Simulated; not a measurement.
# Sc on the Si site in SiC: how the atoms around it move

Sc on the Si site in SiC, a crystal with space group F4̄3m: charge state −1, in a supercell of 54 atoms. The atoms were relaxed with r²SCAN.

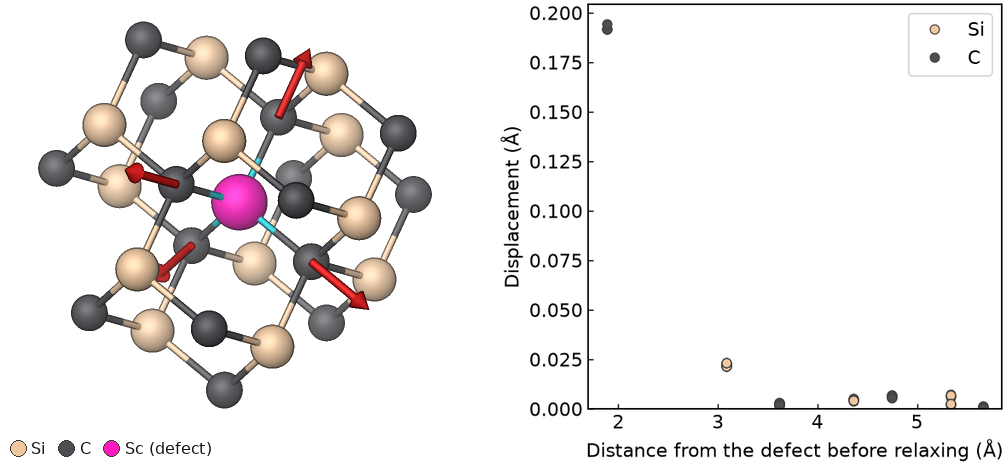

Left: the surroundings of the defect before relaxing, with arrows 8 times as long as the displacements. Right: how far each other atom moves.

The nearest neighbours of the Sc atom are four C. Their distance from it grows from 1.89 to 2.08 Å on average. The largest displacement of another atom is 0.19 Å; beyond 4.6 Å, half the shortest distance between a defect and its periodic image, no atom moves by more than 0.01 Å.

Run time: 1.8 min on 4 threads of Arm Neoverse V2, shared host (relaxation of atoms, r2SCAN, ScSi26C27, 54 atoms, charge -1, k-mesh 2×2×2, cutoff 500 eV).
